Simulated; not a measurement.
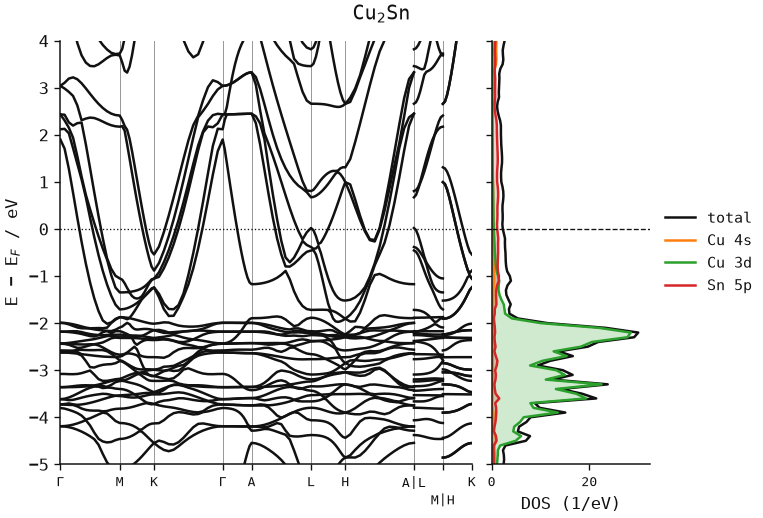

Band structure and density of states. Energies are counted from the Fermi level. The partial curves are projected on Löwdin-orthogonalised atomic shells.

System: Cu₂Sn, space group P-3m1, 6 atoms in the cell.

```yaml
crystal:
  lattice:
    - [4.10778, 0.00000, 0.00000]
    - [-2.05389, 3.55744, 0.00000]
    - [0.00000, 0.00000, 7.30038]
  atoms:
    - { symbol: Cu, position: [0.66667, 0.33333, 0.05551] }
    - { symbol: Cu, position: [0.00000, 0.00000, 0.83479] }
    - { symbol: Cu, position: [0.33333, 0.66667, 0.94449] }
    - { symbol: Cu, position: [0.00000, 0.00000, 0.16521] }
    - { symbol: Sn, position: [0.33333, 0.66667, 0.33377] }
    - { symbol: Sn, position: [0.66667, 0.33333, 0.66623] }
```

Computed with an electronic-structure code: DFT PBE, scalar-relativistic, plane waves, PAW, no spin polarisation, 12×12×6 k mesh, 420 eV cutoff, Gaussian smearing of 0.1 eV.

Is there a gap at the Fermi level?

A metal: 6 bands cross the Fermi level along this path.

What is the density of states at the Fermi level?

The density of states at the Fermi level is about 2.4 per eV and cell (mean within 0.25 eV), or 0.4 per atom.

The structure is an invented one, so it need not be a known or stable phase.

Cost: the PBE single point behind this (6 atoms in its input) took 96 s on one thread of Intel Xeon 6975P-C (Granite Rapids), with a peak memory of 1.1 GiB. Command: `dft run input.yaml --threads 1 --pin off --max-ram 2560MiB --backend cpu --events-out ev --progress --plain --runs-dir out`. The host was shared, and the program was a development build.
